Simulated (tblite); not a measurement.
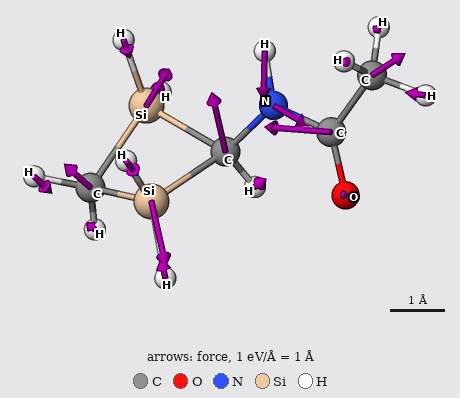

Starting geometry of C4H11NOSi2 with the computed forces as purple arrows. A ball-and-stick model, seen at a tilt.

Computed with GFN2-xTB geometry optimisation, gas phase in tblite 0.8.0. 

> Is this structure relaxed? If not, where do the atoms go?

It isn't relaxed: the largest force vector, on Si atoms, is 1.50 eV/Å. The final displacements have little in common with the starting forces (cosine between the two patterns 0.14). The energy falls by 59.0 kJ/mol in 124 geometry steps. The largest move after the best rigid fit is that of the O atom, 1.29 Å. Largest moves by element: O 1.29 Å, H 1.01 Å, Si 0.51 Å, C 0.50 Å, N 0.40 Å. Near-neighbour distances that change, for instance: O–Si 3.677 → 2.295 Å, C–Si 3.641 → 2.881 Å, C–N 1.385 → 1.330 Å, C–Si 1.905 → 1.955 Å. Among the angles between lasting bonds that change: C–Si–H 112.1° → 101.7°, Si–C–Si 84.2° → 92.6°, Si–C–Si 85.9° → 92.7°. Among other motions, torsion angles change about C–N by about 50°, C–C by about 30°.

Timing: the GFN2-xTB geometry optimisation behind this (19 atoms in its input) took 2 s (wall time) on one thread of Arm Neoverse N1, with a peak memory of 0.18 GiB. The host was shared with other jobs.
